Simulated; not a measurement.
## Geometry relaxation of SiO

System: SiO, SMILES O=[Si].
Method: r2SCAN/def2-SVP, RKS.

The geometry comes from this level: PBE0-D4/def2-TZVP. Figures and captions count atoms from 1; the log counts them from 0 in places.

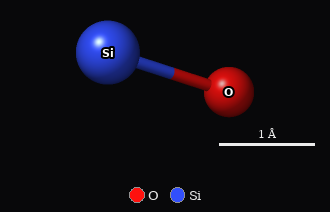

**Figure 1.** The input geometry (ball-and-stick view, seen at a tilt).

## Input
```yaml
crystal:
  periodic: [false, false, false]
  atoms:
    - {symbol: O, position_ang: [-0.640700, 0.231500, -0.324000]}
    - {symbol: Si, position_ang: [0.640700, -0.231500, 0.324000]}
basis:
  gaussian:
    orbitals: def2-SVP
relax: {}
hamiltonian:
  xc: {name: r2SCAN}
```

Launched with:
```bash
dft run job.yaml --threads 1 --pin off --max-ram 3480MiB --events-out events.jsonl --progress --plain --runs-dir runs
```

## The program's output
```
The last accepted step is kept in runs//last_step.txt (removed where the run ends without a failure and the disk answers)
Functional definition: r2SCAN
  name "r2SCAN"
  parameter k0 = 0.174
  parameter k1 = 0.065
  parameter a1 = 4.9479
  exchange = r2scan_x(k0 = k0, k1 = k1, a1 = a1)
  correlation = r2scan_c
339 factors; their error is unknown
mean field evaluation 1: about -9909.9362 eV, gradient 6.4e1 eV
mean field evaluation 2: about -9787.0865 eV, gradient 1.9e2 eV
mean field evaluation 4: about -9918.3639 eV, gradient 6.5e0 eV
mean field evaluation 8: about -9918.4625 eV, gradient 9.2e-2 eV
mean field -9918.46255187 eV, -364.4967758057 hartree, gradient 1.2e-5 eV, S^2 0.000000; 0 other end points of the search recorded, 0 dependent functions left out
the calculation of the forces begins
reference -9918.46255804 eV, -364.4967760326 hartree; 11, 11 occupied and 21, 21 virtual orbitals, 339 factors
relax step   1: F+E_penalty+E_count = -9918.46255187 eV  Δ(F+E_penalty+E_count) = +0.000e0 eV  max|allowed force component| = 1.112e0 eV/Å  Δτ_max = 0.0000 Å  (25 SCF iters, accepted)
these checks for a lower state are left out or cut short: starts, cluster_reference, orbital_swaps, neighbouring_geometries, increment
339 factors; their error is unknown
mean field evaluation 16: about -9918.5024 eV, gradient 8.5e-1 eV
mean field -9918.47342267 eV, -364.4971753003 hartree, gradient 2.2e-5 eV, S^2 0.000000; 0 other end points of the search recorded, 0 dependent functions left out
the calculation of the forces begins
reference -9918.47342883 eV, -364.4971755268 hartree; 11, 11 occupied and 21, 21 virtual orbitals, 339 factors
relax step   2: F+E_penalty+E_count = -9918.47342267 eV  Δ(F+E_penalty+E_count) = -1.087e-2 eV  max|allowed force component| = 5.078e-1 eV/Å  Δτ_max = 0.0057 Å  (24 SCF iters, accepted)
these checks for a lower state are left out or cut short: starts, cluster_reference, orbital_swaps, neighbouring_geometries, increment
339 factors; their error is unknown
mean field -9918.47644652 eV, -364.4972864250 hartree, gradient 2.2e-5 eV, S^2 0.000000; 0 other end points of the search recorded, 0 dependent functions left out
the calculation of the forces begins
reference -9918.47645268 eV, -364.4972866511 hartree; 11, 11 occupied and 21, 21 virtual orbitals, 339 factors
relax step   3: F+E_penalty+E_count = -9918.47644652 eV  Δ(F+E_penalty+E_count) = -3.024e-3 eV  max|allowed force component| = 2.054e-2 eV/Å  Δτ_max = 0.0049 Å  (24 SCF iters, accepted)
these checks for a lower state are left out or cut short: starts, cluster_reference, orbital_swaps, neighbouring_geometries, increment
339 factors; their error is unknown
mean field evaluation 32: about -9918.4765 eV, gradient 3.4e-5 eV
mean field -9918.47645167 eV, -364.4972866139 hartree, gradient 3.4e-5 eV, S^2 0.000000; 0 other end points of the search recorded, 0 dependent functions left out
the calculation of the forces begins
reference -9918.47645782 eV, -364.4972868400 hartree; 11, 11 occupied and 21, 21 virtual orbitals, 339 factors
relax step   4: F+E_penalty+E_count = -9918.47645167 eV  Δ(F+E_penalty+E_count) = -5.141e-6 eV  max|allowed force component| = 2.788e-4 eV/Å  Δτ_max = 0.0002 Å  (17 SCF iters, accepted)
```

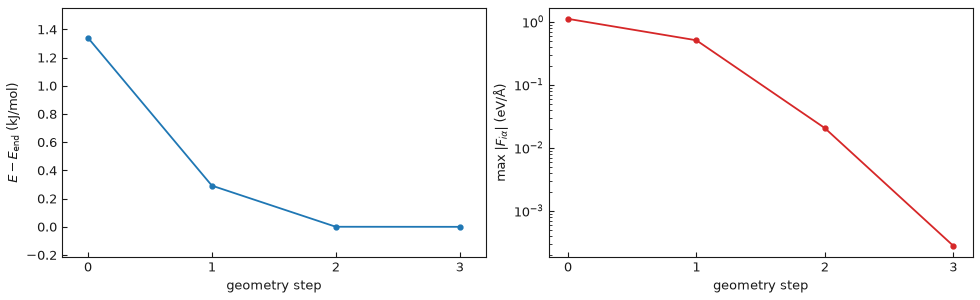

**Figure 2.** Progress of the relaxation, step by step (the first geometry is step 0 here and step 1 in the log). Over 3 geometry steps the energy falls by 1.34 kJ/mol. The largest force component goes from 1.1 to 0.00028 eV/Å. The largest moves after the best rigid fit, 0.011 Å, are those of O1 and Si2. By element the largest moves are O 0.011 Å, Si 0.011 Å. Distances before and after: O1–Si2 1.509 → 1.530 Å. (Atoms are counted from 1 in the order of the input.)

```
339 factors; their error is unknown
mean field -9918.47645167 eV, -364.4972866139 hartree, gradient 3.4e-5 eV, S^2 0.000000; 1 other end points of the search recorded, 0 dependent functions left out
the calculation of the forces begins
reference -9918.47645782 eV, -364.4972868400 hartree; 11, 11 occupied and 21, 21 virtual orbitals, 339 factors
Total energy: -9918.47645782 eV, -364.4972868400 hartree
Atom 0 at    -0.649903     0.234825    -0.328654 Å, force    -0.000279     0.000101    -0.000141 eV/Å
Atom 1 at     0.649903    -0.234825     0.328654 Å, force     0.000279    -0.000101     0.000141 eV/Å
Dipole moment:     0.451879    -0.163274     0.228514 e Å
```

## Trajectory as extended XYZ (Å, eV, eV/Å), 4 frames, from step=1 to step=4
```
2
Properties=species:S:1:pos:R:3:forces:R:3 step=1 energy=-9918.46255
O    -0.6407    0.2315   -0.3240   -1.1116   0.4016  -0.5621
Si    0.6407   -0.2315    0.3240    1.1116  -0.4016   0.5621
2
Properties=species:S:1:pos:R:3:forces:R:3 step=2 energy=-9918.47342
O    -0.6456    0.2333   -0.3265   -0.5078   0.1835  -0.2568
Si    0.6456   -0.2333    0.3265    0.5078  -0.1835   0.2568
2
Properties=species:S:1:pos:R:3:forces:R:3 step=3 energy=-9918.47645
O    -0.6497    0.2348   -0.3286   -0.0205   0.0074  -0.0104
Si    0.6497   -0.2348    0.3286    0.0205  -0.0074   0.0104
2
Properties=species:S:1:pos:R:3:forces:R:3 step=4 energy=-9918.47645
O    -0.6499    0.2348   -0.3287   -0.0003   0.0001  -0.0001
Si    0.6499   -0.2348    0.3287    0.0003  -0.0001   0.0001
```

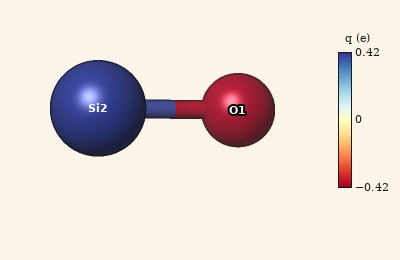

**Figure 3.** Mulliken charges, as the colour of each atom (ball-and-stick view, seen at a tilt; atoms are numbered from 1 in the order of the input). By element: O −0.40 and Si +0.40 e.

## Summary

| quantity | value |
| --- | --- |
| outcome | converged |
| total energy | −364.497287 hartree |
| basis functions | 32 |
| largest force | 0.000 eV/Å |
| SCF solution under orbital rotations | stable |
| dipole moment | 2.56 D |
| hardware | 1 thread of Arm Neoverse V2, 112 GiB of memory available, shared host |
| wall time | 3.3 s |
| peak memory | 0.089 GiB |
